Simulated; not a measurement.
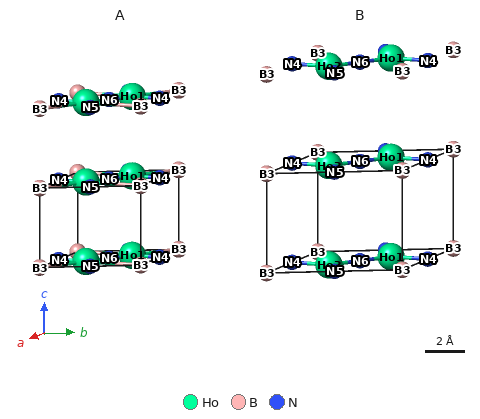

Two geometries of solid Ho$_{2}$BN$_{3}$ (a generated structure, set up in P6/mmm) (coarse preliminary run), drawn at one scale. One is the start of a relaxation, the other its converged end. The picture is a ball-and-stick view of the cell of the calculation, repeated 1 × 1 × 2 with one cell outlined, seen slightly off an axis.

These are results of an electronic-structure code, DFT PBE, scalar-relativistic, plane waves, PAW; 4f electrons in the core of a trivalent norm-conserving potential, not measurements. Set-up: plane-wave cutoff 690 eV; k-point mesh 6 × 6 × 4; occupations gaussian; smearing width 0.1 eV; no spin polarisation; cell and atoms relaxed; force threshold 0.04 eV/Å; at most 70 steps.

**Which one is relaxed?**

Structure B is the relaxed one. The atoms keep their places relative to the cell (all moves are under 0.005 Å). Cell: a = b 5.367 → 7.212 Å (+34.4 %), c 4.239 → 5.297 Å (+25.0 %). Volume +125.6 %. Among the contacts that change: Ho1–B3 3.099 → 4.164 Å, Ho1–Ho2 3.099 → 4.164 Å, Ho1–N4 1.549 → 2.082 Å. Bonds break, among them: Ho1–B3 (3.10 → 4.16 Å), Ho2–B3 (3.10 → 4.16 Å). The space group stays P6/mmm (No. 191). Over 12 accepted moves (14 points after the start) the energy falls by 4355 meV per atom. All forces vanish by symmetry, so only the cell relaxes. Pressure: 105.73 GPa at the start and −0.05 GPa at the end. The SCF was repeated twice at an unchanged geometry on a basis and grid sized afresh for the cell, which shifted the energy by 82.1 meV per atom at most. Cost: 5.4 min on 1 thread of Arm Neoverse N1 (shared host), peak memory 0.66 GiB.

Limits of the set-up: the k-point mesh is coarse for a cell with partly filled bands; layers or molecules are held without a dispersion correction, so their spacing is unreliable.
